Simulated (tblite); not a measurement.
# Geometry relaxation, with input and output: C₆H₁₂S

System: C₆H₁₂S.
Method: GFN2-xTB geometry optimisation, gas phase (tblite 0.8.0).

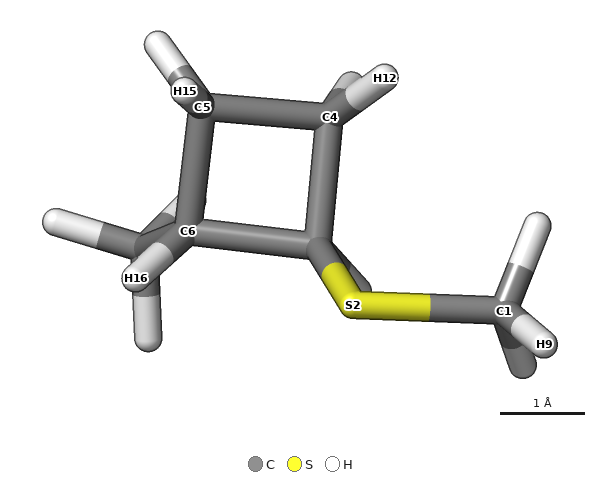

**Figure 1.** The structure as given in the input (stick view, seen at a tilt; atoms are numbered from 1 in the order of the input). Bond lengths as drawn: C–C 1.52 to 1.56 Å, C–H 1.08 to 1.10 Å and C–S 1.81 to 1.82 Å.

Key numbers:

```json
{"quantity": "outcome", "value": "converged"}
{"quantity": "total energy", "value": "−604.0086 eV"}
{"quantity": "hardware", "value": "1 CPU thread, shared host"}
{"quantity": "wall time", "value": "0.83 s"}
{"quantity": "peak memory", "value": "0.18 GiB"}
```

The input:
```
{"job": {"xc": "GFN2-xTB", "basis": "xTB", "kind": "relax"}, "charge": 0, "multiplicity": 1}
C      2.887200    -0.699500    -0.865400
S      1.453100    -1.454800    -0.058400
C      0.243400    -0.155600    -0.474500
C      0.275900     1.044900     0.498300
C     -0.878000     0.391100     1.304200
C     -1.187900    -0.490900     0.060700
C     -2.334500    -0.004000    -0.812100
H      3.099300     0.287200    -0.424400
H      3.761000    -1.338700    -0.733500
H      2.682500    -0.582500    -1.930200
H      0.262600     0.128600    -1.537100
H      1.194000     1.194500     1.076600
H     -0.004700     1.991500     0.048500
H     -1.664300     1.077600     1.609800
H     -0.546600    -0.169100     2.173500
H     -1.350700    -1.542800     0.335500
H     -3.287400    -0.123500    -0.280100
H     -2.386600    -0.596200    -1.733300
H     -2.228200     1.051600    -1.072800
```

The first line tells a small driver script what to run in tblite; the rest is the geometry in Å.

Launched with:
```bash
OMP_NUM_THREADS=1 python <driver script> task.json out
```

Log:
```
step      E/eV     max force
  0    -603.85657    1.103
  1    -603.90395    0.489
  2    -603.92444    0.315
  3    -603.93767    0.216
  4    -603.94308    0.175
  5    -603.94701    0.125
  6    -603.94955    0.128
  7    -603.95139    0.090
  8    -603.95261    0.095
  9    -603.95358    0.081
 10    -603.95438    0.101
 11    -603.95506    0.089
 12    -603.95566    0.073
 13    -603.95623    0.078
 14    -603.95681    0.078
 15    -603.95740    0.097
 16    -603.95798    0.082
 17    -603.95857    0.058
 18    -603.95916    0.061
 19    -603.95973    0.055
 20    -603.96021    0.053
 21    -603.96063    0.054
 22    -603.96106    0.050
 23    -603.96165    0.070
 24    -603.96252    0.110
 25    -603.96363    0.121
 26    -603.96479    0.090
 27    -603.96583    0.074
 28    -603.96678    0.071
 29    -603.96776    0.105
 30    -603.96878    0.102
 31    -603.96966    0.066
 32    -603.97042    0.069
 33    -603.97125    0.074
 34    -603.97221    0.082
 35    -603.97312    0.074
 36    -603.97389    0.066
 37    -603.97465    0.068
 38    -603.97558    0.094
 39    -603.97671    0.107
 40    -603.97742    0.106
 41    -603.97826    0.122
 42    -603.97919    0.060
 43    -603.97982    0.046
 44    -603.98086    0.054
 45    -603.98139    0.075
 46    -603.98195    0.067
 47    -603.98244    0.065
 48    -603.98311    0.062
 49    -603.98369    0.085
 50    -603.98471    0.087
 51    -603.98589    0.076
 52    -603.98738    0.081
 53    -603.98814    0.069
 54    -603.98788    0.166
 55    -603.98968    0.079
 56    -603.99034    0.050
 57    -603.99151    0.091
 58    -603.99216    0.073
 59    -603.99303    0.054
 60    -603.99361    0.051
 61    -603.99449    0.060
 62    -603.99544    0.064
 63    -603.99635    0.054
 64    -603.99684    0.099
 65    -603.99731    0.076
 66    -603.99786    0.053
 67    -603.99870    0.043
 68    -603.99939    0.052
 69    -603.99984    0.036
 70    -604.00011    0.050
 71    -604.00044    0.036
 72    -604.00087    0.049
 73    -604.00134    0.060
 74    -604.00173    0.051
 75    -604.00199    0.043
 76    -604.00219    0.046
 77    -604.00241    0.040
 78    -604.00275    0.042
 79    -604.00331    0.042
 80    -604.00389    0.049
 81    -604.00458    0.057
 82    -604.00522    0.064
 83    -604.00579    0.058
 84    -604.00629    0.049
 85    -604.00669    0.038
 86    -604.00696    0.037
 87    -604.00716    0.038
 88    -604.00730    0.029
 89    -604.00748    0.019
 90    -604.00756    0.019
 91    -604.00765    0.017
 92    -604.00771    0.018
 93    -604.00777    0.015
 94    -604.00781    0.016
 95    -604.00786    0.017
 96    -604.00793    0.017
 97    -604.00799    0.018
 98    -604.00804    0.014
 99    -604.00810    0.014
100    -604.00815    0.013
101    -604.00821    0.013
102    -604.00825    0.013
103    -604.00828    0.011
104    -604.00830    0.007
105    -604.00832    0.008
106    -604.00833    0.006
107    -604.00834    0.006
108    -604.00835    0.007
109    -604.00836    0.007
110    -604.00837    0.007
111    -604.00838    0.007
112    -604.00839    0.007
113    -604.00840    0.009
114    -604.00843    0.011
115    -604.00846    0.014
116    -604.00848    0.014
117    -604.00850    0.011
118    -604.00852    0.011
119    -604.00854    0.012
120    -604.00857    0.010
121    -604.00859    0.009
122    -604.00860    0.009
123    -604.00861    0.006
124    -604.00862    0.005
125    -604.00862    0.005
126    -604.00862    0.003
```

Trajectory as extended XYZ (Å, eV, eV/Å), 5 of the 12 frames kept, from step=0 to step=126:
```
19
Properties=species:S:1:pos:R:3:forces:R:3 step=0 energy=-603.85657
C     2.8872   -0.6995   -0.8654    0.3750   0.4180  -0.0510
S     1.4531   -1.4548   -0.0584   -0.1170   0.2460  -0.2850
C     0.2434   -0.1556   -0.4745   -0.9530   0.5400   0.1320
C     0.2759    1.0449    0.4983    0.1330  -0.5580   0.7970
C    -0.8780    0.3911    1.3042   -0.0730   0.5160  -0.7920
C    -1.1879   -0.4909    0.0607    0.4500  -0.1920   0.6350
C    -2.3345   -0.0040   -0.8121   -0.1230  -0.0700   0.0010
H     3.0993    0.2872   -0.4244   -0.1450  -0.3820  -0.1040
H     3.7610   -1.3387   -0.7335   -0.2470   0.0020   0.0550
H     2.6825   -0.5825   -1.9302   -0.0040  -0.0470   0.0970
H     0.2626    0.1286   -1.5371    0.2960  -0.3980   0.2070
H     1.1940    1.1945    1.0766   -0.0450  -0.0820  -0.2230
H    -0.0047    1.9915    0.0485   -0.0620  -0.0370  -0.1530
H    -1.6643    1.0776    1.6098   -0.0970  -0.0220  -0.0120
H    -0.5466   -0.1691    2.1735    0.1010  -0.0800  -0.1510
H    -1.3507   -1.5428    0.3355    0.1190   0.1360  -0.2700
H    -3.2874   -0.1235   -0.2801    0.2800   0.0100  -0.1130
H    -2.3866   -0.5962   -1.7333    0.0420   0.1790   0.2000
H    -2.2282    1.0516   -1.0728    0.0710  -0.1790   0.0310
19
Properties=species:S:1:pos:R:3:forces:R:3 step=34 energy=-603.97221
C     2.8894   -0.6642   -0.9351   -0.0360  -0.0310   0.0180
S     1.4016   -1.4840   -0.2803    0.0810   0.0140   0.0000
C     0.2029   -0.1248   -0.4561   -0.0250   0.0070  -0.0140
C     0.3371    0.9969    0.5824   -0.0200   0.0240   0.0050
C    -0.9313    0.4885    1.2825   -0.0100   0.0160   0.0230
C    -1.1844   -0.4783    0.1100   -0.0540   0.0130   0.0350
C    -2.3402   -0.0770   -0.7916    0.0180  -0.0100  -0.0150
H     3.0425    0.2758   -0.4115   -0.0080  -0.0230  -0.0260
H     3.7204   -1.3358   -0.7442   -0.0150   0.0130   0.0040
H     2.7900   -0.4990   -2.0060   -0.0570   0.0080   0.0540
H     0.2182    0.1805   -1.5019    0.0120   0.0330  -0.0440
H     1.2445    0.9841    1.1827    0.0020  -0.0360  -0.0030
H     0.2175    1.9853    0.1405    0.0350   0.0140   0.0160
H    -1.7095    1.2330    1.4366    0.0030   0.0060   0.0020
H    -0.7329   -0.0176    2.2251    0.0170   0.0060  -0.0330
H    -1.2883   -1.5234    0.4048    0.0260  -0.0240  -0.0240
H    -3.2901   -0.2330   -0.2825    0.0450   0.0110  -0.0060
H    -2.3358   -0.6710   -1.7026   -0.0050  -0.0310  -0.0070
H    -2.2613    0.9732   -1.0672   -0.0070  -0.0110   0.0150
19
Properties=species:S:1:pos:R:3:forces:R:3 step=68 energy=-603.99939
C     2.8303   -0.5951   -1.0796   -0.0060   0.0040   0.0040
S     1.3114   -1.4891   -0.6368    0.0320   0.0150  -0.0040
C     0.2101   -0.0575   -0.4122    0.0150   0.0000   0.0070
C     0.4864    0.8326    0.8077   -0.0370  -0.0050  -0.0130
C    -0.9984    0.7365    1.1860   -0.0230   0.0040  -0.0050
C    -1.1781   -0.3942    0.1554    0.0080  -0.0060  -0.0010
C    -2.3523   -0.2971   -0.7979    0.0030  -0.0040   0.0020
H     2.9676    0.2269   -0.3833    0.0230  -0.0150  -0.0070
H     3.6530   -1.2975   -0.9943   -0.0230   0.0010  -0.0160
H     2.7580   -0.2265   -2.0998   -0.0120   0.0040   0.0140
H     0.1729    0.4909   -1.3543    0.0040  -0.0200  -0.0080
H     1.1315    0.3478    1.5372    0.0310  -0.0110  -0.0020
H     0.8675    1.8273    0.5897    0.0160   0.0470   0.0140
H    -1.5623    1.6292    0.9230    0.0070   0.0090  -0.0100
H    -1.2075    0.4760    2.2197   -0.0120  -0.0050   0.0340
H    -1.1625   -1.3763    0.6312   -0.0240  -0.0090  -0.0010
H    -3.2820   -0.4939   -0.2686   -0.0050   0.0050  -0.0120
H    -2.2454   -1.0265   -1.5977   -0.0130  -0.0140   0.0030
H    -2.4100    0.6957   -1.2402    0.0170   0.0020   0.0010
19
Properties=species:S:1:pos:R:3:forces:R:3 step=91 energy=-604.00765
C     2.8288   -0.5924   -1.1047    0.0000   0.0000  -0.0010
S     1.3476   -1.4899   -0.5616    0.0000  -0.0150   0.0050
C     0.2288   -0.0685   -0.3700   -0.0070   0.0080   0.0110
C     0.4687    0.8373    0.8462    0.0050   0.0090   0.0050
C    -1.0271    0.7456    1.1815    0.0130   0.0110   0.0010
C    -1.1749   -0.4012    0.1633   -0.0090   0.0090   0.0100
C    -2.3266   -0.3052   -0.8176    0.0060  -0.0030   0.0000
H     3.0935    0.1528   -0.3599   -0.0050  -0.0040   0.0020
H     3.6251   -1.3226   -1.1995   -0.0040  -0.0030  -0.0070
H     2.6353   -0.1230   -2.0656    0.0070   0.0060  -0.0020
H     0.2140    0.4661   -1.3208   -0.0090   0.0020   0.0020
H     1.0962    0.3593    1.5964   -0.0020  -0.0050  -0.0060
H     0.8585    1.8311    0.6326   -0.0040   0.0020  -0.0020
H    -1.5792    1.6337    0.8797    0.0000   0.0000   0.0090
H    -1.2724    0.5064    2.2135    0.0060  -0.0030  -0.0040
H    -1.1787   -1.3773    0.6516   -0.0060   0.0000  -0.0010
H    -3.2738   -0.4019   -0.2904    0.0060  -0.0070  -0.0130
H    -2.2603   -1.0968   -1.5605    0.0050   0.0020  -0.0060
H    -2.3134    0.6557   -1.3291   -0.0010  -0.0110  -0.0030
19
Properties=species:S:1:pos:R:3:forces:R:3 step=126 energy=-604.00862
C     2.8229   -0.5998   -1.1107    0.0000   0.0010   0.0000
S     1.3424   -1.4897   -0.5537    0.0000  -0.0010   0.0000
C     0.2285   -0.0645   -0.3596   -0.0010   0.0010   0.0000
C     0.4669    0.8449    0.8538   -0.0010   0.0000   0.0010
C    -1.0304    0.7576    1.1839   -0.0010   0.0010   0.0000
C    -1.1760   -0.3949    0.1712   -0.0010   0.0010   0.0010
C    -2.3164   -0.3137   -0.8241    0.0010  -0.0010   0.0010
H     3.1214    0.1162   -0.3504    0.0010   0.0000   0.0000
H     3.6027   -1.3401   -1.2528    0.0000  -0.0010   0.0000
H     2.6113   -0.0958   -2.0501    0.0000   0.0000  -0.0010
H     0.2118    0.4691   -1.3109    0.0020   0.0020  -0.0010
H     1.0905    0.3671    1.6071    0.0010   0.0000   0.0000
H     0.8598    1.8370    0.6376   -0.0010  -0.0010   0.0000
H    -1.5805    1.6457    0.8788    0.0000  -0.0010   0.0000
H    -1.2784    0.5216    2.2160    0.0010   0.0000  -0.0010
H    -1.1815   -1.3677    0.6660    0.0000   0.0010   0.0000
H    -3.2700   -0.4400   -0.3159    0.0010   0.0000  -0.0010
H    -2.2168   -1.0956   -1.5738   -0.0010   0.0010   0.0000
H    -2.3181    0.6518   -1.3269    0.0000  -0.0020   0.0000
```

Hardware: one thread of AMD EPYC 7R43. The machine was shared with other jobs.
